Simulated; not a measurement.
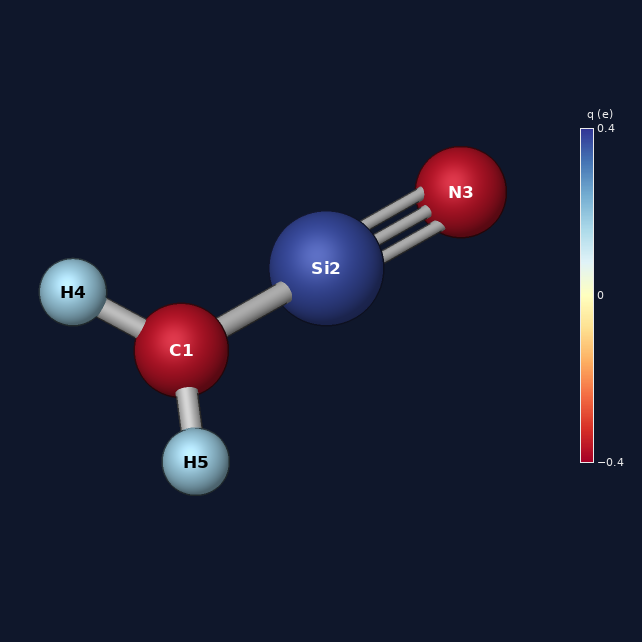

Atoms are coloured by their Mulliken charges. The species is neutral and a spin doublet. Computed geometry: PBE0-D4/def2-TZVP optimisation. No frequency run is at hand to confirm it as a minimum. Level of theory: UKS PBE0-D4/def2-TZVP.

List the Mulliken charges.

| atom | value (e) |
| --- | --- |
| C1 | −0.37 |
| Si2 | 0.37 |
| N3 | −0.37 |
| H4 | 0.18 |
| H5 | 0.18 |

Mulliken values depend strongly on the basis set and can even reverse the polarity of a bond.

Cost: the PBE0-D4/def2-TZVP relaxation behind this (5 atoms in its input) took 15 s of wall time on 2 threads of Arm Neoverse V1. The host was shared, and the program was a development build.
